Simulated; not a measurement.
# CH4BClO: harmonic frequencies at the relaxed geometry

At which frequencies does CH4BClO vibrate? Wanted for CH4BClO: harmonic frequencies at the relaxed geometry.

Program: the Python package of the program. Level of theory: Hartree-Fock/def2-SVP. These are calculated values, not measurements.

**1. The structure**

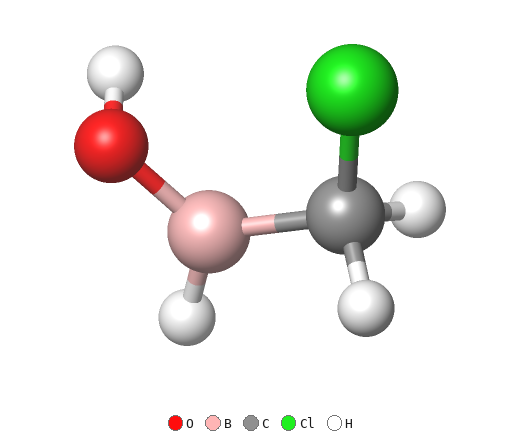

The structure that the script starts from, seen from a chosen angle (oxygen red, boron pink, carbon grey, chlorine green, hydrogen white).

No structure file is read: the coordinates are typed or built in the script.

**2. The script**

Input file freq_ch4bclo.py:

```python
import argparse
import itertools
import warnings

import dft as az
from ase.data import atomic_numbers, covalent_radii
import numpy as np

parser = argparse.ArgumentParser(description='Vibrations and zero-point energy of CH4BClO.')
parser.add_argument('--basis-set', default='def2-SVP', help='Gaussian basis set')
parser.add_argument('--xc', required=True, help='exchange-correlation functional')
args = parser.parse_args()


def main() -> None:
    warnings.simplefilter('ignore', az.DeckWarning)

    ch4bclo = (
        az.Crystal.molecule()
        .atom('O', (-0.3972, 1.4233, -0.8126))
        .atom('B', (0.1303, 0.6817, 0.264))
        .atom('C', (0.2833, -0.891, 0.1282))
        .atom('Cl', (-0.1945, -1.4795, -1.4346))
        .atom('H', (-1.4155, 1.4747, -0.6512))
        .atom('H', (0.4835, 1.2473, 1.2507))
        .atom('H', (-0.2277, -1.3866, 0.9577))
        .atom('H', (1.4299, -1.127, 0.2421))
    )

    setup = ch4bclo.calculation().basis(gaussian=args.basis_set).functional(args.xc)
    symbols = [site.symbol for site in ch4bclo.cartesian_sites]
    start = np.array([site.position_ang for site in ch4bclo.cartesian_sites], dtype=float)
    def progress(event):
        if event['event'] == 'relax_step':
            row = event['data']
            print(f'step {row["step"]:3d}  E = {row["lagrangian_ev"]:.6f} eV  largest force component {row["allowed_force_max_ev_ang"]:.4f} eV/A')


    r = setup.relax(force_tolerance=0.003).session().plan().execute(on_event=progress).report
    end = np.array(r['positions_ang'])

    radius = [covalent_radii[atomic_numbers[s]] for s in symbols]
    span = lambda where, i, j: np.linalg.norm(where[i] - where[j])
    bonded = [(i, j) for i, j in itertools.combinations(range(len(symbols)), 2) if min(span(start, i, j), span(end, i, j)) < 1.2 * (radius[i] + radius[j])]
    print('pair        before    after (A)')
    for i, j in bonded:
        print(f'{symbols[i]}{i}-{symbols[j]}{j}'.ljust(10), f'{span(start, i, j):8.4f} {span(end, i, j):8.4f}')

    minimum = az.Crystal.molecule()
    for symbol, place in zip(symbols, end):
        minimum = minimum.atom(symbol, place.tolist())
    vibrating = (
        minimum.calculation()
        .basis(gaussian=args.basis_set)
        .functional(args.xc)
        .phonons(temperatures=(100, 500, 100))
    )
    vib = vibrating.run(threads=1).report['vibrations']
    sums = vib['harmonic_sums']
    modes = [m['omega_inv_cm'] for m in sums['modes_at_gamma'] if m['rigid_motion'] == 'no']
    print('frequencies (1/cm):', ' '.join(f'{w:.0f}' for w in modes))
    print('imaginary modes:', sum(w < 0 for w in modes), ' zero-point energy:', round(sums['zero_point_energy_ev'], 4), 'eV')
    print('T (K)   F_vib (eV)   S_vib (meV/K)   C_vib (meV/K)')
    for row in zip(sums['temperatures_k'], sums['vibrational_free_energy_ev'], vib['entropy_ev_per_k'], vib['heat_capacity_ev_per_k']):
        print(f'{row[0]:6.1f} {row[1]:11.4f} {1000 * row[2]:13.4f} {1000 * row[3]:15.4f}')

    heavier = vibrating.phonons(masses={'H': 2.014102}).run(threads=1).report['vibrations']['harmonic_sums']
    print('deuterated (1/cm):', ' '.join(f'{m["omega_inv_cm"]:.0f}' for m in heavier['modes_at_gamma'] if m['rigid_motion'] == 'no'))
    print('zero-point energy falls by', round(sums['zero_point_energy_ev'] - heavier['zero_point_energy_ev'], 4), 'eV')


if __name__ == '__main__':
    main()
```

**3. The input behind the calls**

The engine receives this input (first run):

```yaml
crystal:
  periodic: [false, false, false]
  atoms:
    - { symbol: O, position_ang: [-0.3972, 1.4233, -0.8126] }
    - { symbol: B, position_ang: [0.1303, 0.6817, 0.264] }
    - { symbol: C, position_ang: [0.2833, -0.891, 0.1282] }
    - { symbol: Cl, position_ang: [-0.1945, -1.4795, -1.4346] }
    - { symbol: H, position_ang: [-1.4155, 1.4747, -0.6512] }
    - { symbol: H, position_ang: [0.4835, 1.2473, 1.2507] }
    - { symbol: H, position_ang: [-0.2277, -1.3866, 0.9577] }
    - { symbol: H, position_ang: [1.4299, -1.127, 0.2421] }
basis:
  gaussian:
    orbitals: def2-SVP
hamiltonian:
  xc: hf
relax:
  f_tol: 0.003
```

**4. Launch**

Started as:

```bash
$ python freq_ch4bclo.py --xc HF
```

The program printed:

```text
step   1  E = -16299.740177 eV  largest force component 3.6028 eV/A
step   2  E = -16300.138232 eV  largest force component 1.2015 eV/A
step   3  E = -16300.230713 eV  largest force component 0.7948 eV/A
step   4  E = -16300.363312 eV  largest force component 2.3994 eV/A
step   5  E = -16300.475977 eV  largest force component 3.4206 eV/A
step   6  E = -16300.848344 eV  largest force component 0.5723 eV/A
step   7  E = -16300.888728 eV  largest force component 0.7176 eV/A
step   8  E = -16300.850906 eV  largest force component 1.7815 eV/A
step   9  E = -16300.902249 eV  largest force component 0.1065 eV/A
step  10  E = -16300.904649 eV  largest force component 0.0291 eV/A
step  11  E = -16300.904843 eV  largest force component 0.0465 eV/A
step  12  E = -16300.904796 eV  largest force component 0.0781 eV/A
step  13  E = -16300.904923 eV  largest force component 0.0087 eV/A
step  14  E = -16300.904947 eV  largest force component 0.0036 eV/A
step  15  E = -16300.904949 eV  largest force component 0.0022 eV/A
pair        before    after (A)
O0-B1        1.4097   1.3319
O0-H4        1.0323   0.9484
B1-C2        1.5859   1.5929
B1-H5        1.1909   1.2012
C2-Cl3       1.7369   1.8067
C2-H6        1.0931   1.0890
C2-H7        1.1762   1.0890
frequencies (1/cm): 146 213 557 587 718 806 915 1016 1103 1218 1260 1357 1515 1539 2719 3239 3302 4131
imaginary modes: 0  zero-point energy: 1.633 eV
T (K)   F_vib (eV)   S_vib (meV/K)   C_vib (meV/K)
 100.0      1.6315        0.0540          0.1056
 200.0      1.6207        0.1647          0.2341
 300.0      1.5981        0.2898          0.3971
 400.0      1.5623        0.4266          0.5585
 500.0      1.5126        0.5665          0.6961
deuterated (1/cm): 118 205 452 510 595 655 766 836 851 915 976 1110 1174 1492 2021 2357 2449 3007
zero-point energy falls by 0.3628 eV
```

It took 1.9 min on 1 thread of Arm Neoverse V1, shared host; peak memory 0.2 GiB.

**5. Inputs of later runs**

The engine's inputs for the other runs:

Run 2, against run 1:

```diff
@@ -4,8 +4,8 @@
-    - { symbol: O, position_ang: [-0.3972, 1.4233, -0.8126] }
-    - { symbol: B, position_ang: [0.1303, 0.6817, 0.264] }
-    - { symbol: C, position_ang: [0.2833, -0.891, 0.1282] }
-    - { symbol: Cl, position_ang: [-0.1945, -1.4795, -1.4346] }
-    - { symbol: H, position_ang: [-1.4155, 1.4747, -0.6512] }
-    - { symbol: H, position_ang: [0.4835, 1.2473, 1.2507] }
-    - { symbol: H, position_ang: [-0.2277, -1.3866, 0.9577] }
-    - { symbol: H, position_ang: [1.4299, -1.127, 0.2421] }
+    - { symbol: O, position_ang: [-0.6243938803138227, 1.5278891515190225, -0.426152883250824] }
+    - { symbol: B, position_ang: [0.07593957131334672, 0.7469712260661703, 0.39464615376201323] }
+    - { symbol: C, position_ang: [0.2978099509153346, -0.809335150136871, 0.13774028180175704] }
+    - { symbol: Cl, position_ang: [-0.49807212697322123, -1.3959655996151028, -1.3743667801668875] }
+    - { symbol: H, position_ang: [-0.9809274981173114, 1.0753454338097994, -1.1795018394202823] }
+    - { symbol: H, position_ang: [0.5636794096990706, 1.239887524217873, 1.37549821780786] }
+    - { symbol: H, position_ang: [-0.10038667561470245, -1.399850596795064, 0.9615640161504693] }
+    - { symbol: H, position_ang: [1.3584512490913059, -1.0420419890658275, 0.054872833315894674] }
@@ -17,2 +17,5 @@
-relax:
-  f_tol: 0.003
+phonons:
+  temperatures:
+    t_min: 100.0
+    t_max: 500.0
+    t_step: 100.0
```

Run 3, against run 1:

```diff
@@ -4,8 +4,8 @@
-    - { symbol: O, position_ang: [-0.3972, 1.4233, -0.8126] }
-    - { symbol: B, position_ang: [0.1303, 0.6817, 0.264] }
-    - { symbol: C, position_ang: [0.2833, -0.891, 0.1282] }
-    - { symbol: Cl, position_ang: [-0.1945, -1.4795, -1.4346] }
-    - { symbol: H, position_ang: [-1.4155, 1.4747, -0.6512] }
-    - { symbol: H, position_ang: [0.4835, 1.2473, 1.2507] }
-    - { symbol: H, position_ang: [-0.2277, -1.3866, 0.9577] }
-    - { symbol: H, position_ang: [1.4299, -1.127, 0.2421] }
+    - { symbol: O, position_ang: [-0.6243938803138227, 1.5278891515190225, -0.426152883250824] }
+    - { symbol: B, position_ang: [0.07593957131334672, 0.7469712260661703, 0.39464615376201323] }
+    - { symbol: C, position_ang: [0.2978099509153346, -0.809335150136871, 0.13774028180175704] }
+    - { symbol: Cl, position_ang: [-0.49807212697322123, -1.3959655996151028, -1.3743667801668875] }
+    - { symbol: H, position_ang: [-0.9809274981173114, 1.0753454338097994, -1.1795018394202823] }
+    - { symbol: H, position_ang: [0.5636794096990706, 1.239887524217873, 1.37549821780786] }
+    - { symbol: H, position_ang: [-0.10038667561470245, -1.399850596795064, 0.9615640161504693] }
+    - { symbol: H, position_ang: [1.3584512490913059, -1.0420419890658275, 0.054872833315894674] }
@@ -17,2 +17,7 @@
-relax:
-  f_tol: 0.003
+phonons:
+  temperatures:
+    t_min: 100.0
+    t_max: 500.0
+    t_step: 100.0
+  masses:
+    - { species: H, mass: 2.014102 }
```

**6. Run by run**

One row for each of the 3 runs:

```
run  kind of run  energy from run 1 (eV)  SCF cycles in all  CPU time (s)
  1   relaxation                  0.0000                120            26
  2      phonons                  0.0000                300            45
  3      phonons                  0.0000                300            45
```

**7. How the relaxation of run 1 went**

The steps of the relaxation:

| step | E - E(step 1) (eV) | largest force component (eV/Å) |
| --- | --- | --- |
| 1 | 0.0000 | 3.6028 |
| 2 | -0.3981 | 1.2015 |
| 3 | -0.4905 | 0.7948 |
| 4 | -0.6231 | 2.3994 |
| 5 | -0.7358 | 3.4206 |
| 6 | -1.1082 | 0.5723 |
| 7 | -1.1486 | 0.7176 |
| 8 | -1.1107 | 1.7815 |
| 9 | -1.1621 | 0.1065 |
| 10 | -1.1645 | 0.0291 |
| 11 | -1.1647 | 0.0465 |
| 12 | -1.1646 | 0.0781 |
| 13 | -1.1647 | 0.0087 |
| 14 | -1.1648 | 0.0036 |
| 15 | -1.1648 | 0.0022 |

Step 1 is the start. Steps 8, 12 were tried and not accepted.

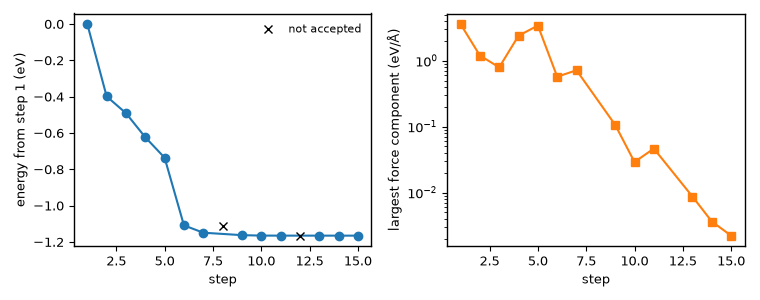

Energy and largest force along the relaxation.

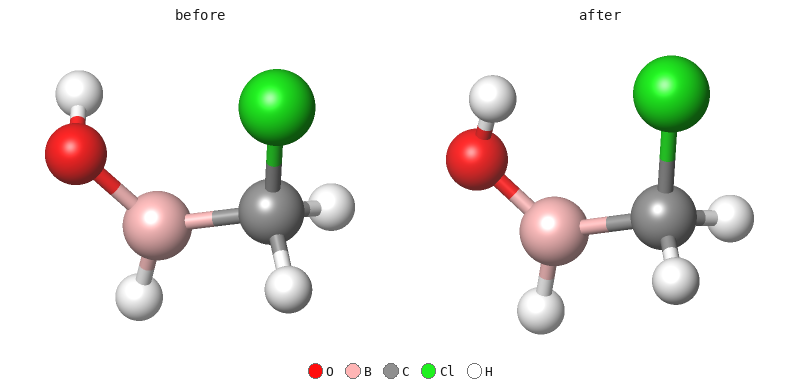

Before and after, at one scale.

Before: Bond lengths: O1–B2 1.410 Å, B2–C3 1.586 Å, C3–Cl4 1.737 Å, O1–H5 1.032 Å, B2–H6 1.191 Å, C3–H7 1.093 Å, C3–H8 1.176 Å. Angles: O1–B2–C3 119.5°, O1–B2–H6 119.6°, C3–B2–H6 120.9°, B2–O1–H5 106.0°, B2–C3–Cl4 112.7°, B2–C3–H7 109.8°, B2–C3–H8 106.5°, Cl4–C3–H7 113.6°, Cl4–C3–H8 106.7°, H7–C3–H8 106.9°.

After: Bond lengths: O1–B2 1.332 Å, B2–C3 1.593 Å, C3–Cl4 1.807 Å, O1–H5 0.948 Å, B2–H6 1.201 Å, C3–H7 1.089 Å, C3–H8 1.089 Å. Angles: O1–B2–C3 123.1°, O1–B2–H6 118.4°, C3–B2–H6 118.4°, B2–O1–H5 114.0°, B2–C3–Cl4 113.0°, B2–C3–H7 110.9°, B2–C3–H8 110.9°, Cl4–C3–H7 107.2°, Cl4–C3–H8 107.2°, H7–C3–H8 107.3°.

**8. Vibrations**

Frequencies (cm⁻¹; negative: imaginary): 146, 213, 557, 587, 718, 806, 915, 1016, 1103, 1218, 1260, 1357, 1515, 1539, 2719, 3239, 3302, 4131.

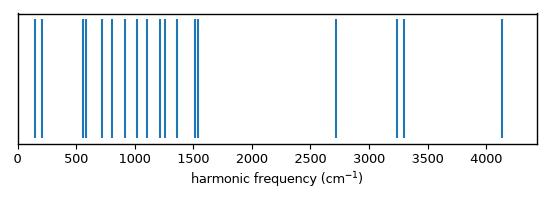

The harmonic frequencies as lines of equal height (no intensities).

**9. What came out**

| quantity | value |
| --- | --- |
| runs compared | 3 |
| highest frequency | 4131 cm⁻¹ |
| imaginary modes | 0 |
| zero-point energy | 1.633 eV |

Run 1: After 12 moves the largest shift is 0.792 Å, of atom 5 (H). All frequencies are real, so the geometry is a minimum. The values are harmonic; measured fundamentals also hold anharmonic shifts, mostly downward for stretches. What to keep in mind:
- The frequencies are harmonic and unscaled, in a modest basis.
- The result belongs to the one conformer reached from this start, and soft torsions count as harmonic oscillators.
